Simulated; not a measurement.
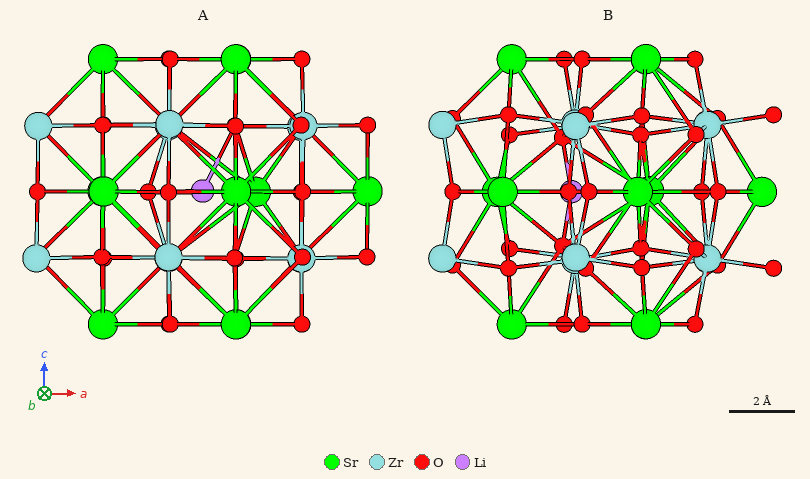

Two geometries of a defect cell of composition Sr₈Zr₈O₂₄Li, drawn at one scale. One is the start of a relaxation, the other its converged end. A ball-and-stick model of the atoms within 5.8 Å of the atom that moves most (axes of the cell of the calculation (origin shifted)), seen along the b axis.

Computed with an electronic-structure code, DFT, PBEsol, PAW, plane waves. (plane-wave cutoff 420 eV; k-point mesh 1 × 1 × 1; mesh shifted by (0.25, 0.25, 0.25); collinear spin; atoms relaxed in a fixed cell; force threshold 0.03 eV/Å; at most 80 steps)

Q: Which one is relaxed?

A: Structure B is the relaxed one. The largest move is that of the Li atom, 1.20 Å along [−3 1 0]. By element the largest moves are Li 1.20 Å, Sr 0.58 Å, O 0.57 Å, Zr 0.14 Å. The cell stays as it was. Some distances before and after: O–Sr 3.435 → 2.585 Å, O–Sr 3.380 → 2.573 Å, Li–O 2.592 → 1.799 Å, Li–Sr 3.276 → 2.503 Å. New bonds form: Li–O (2.53 → 1.80 Å), Li–O (2.59 → 1.80 Å), O–Sr (3.44 → 2.59 Å). Among the angles between lasting bonds that change: Sr–O–Li 72.3° → 123.3°, Sr–O–Li 178.6° → 129.6°, Zr–O–Zr 178.5° → 149.4°. Over 16 geometry steps the energy falls by 7.094 eV per cell of the calculation. The largest force component goes from 5.8 to 0.03 eV/Å. The run took 2.4 min on 7 threads of Arm Neoverse-V2, peak memory 1.7 GiB.

Limits of the set-up: the periodic images lie only 8.3 Å apart, so the values are limited by the cell's size.
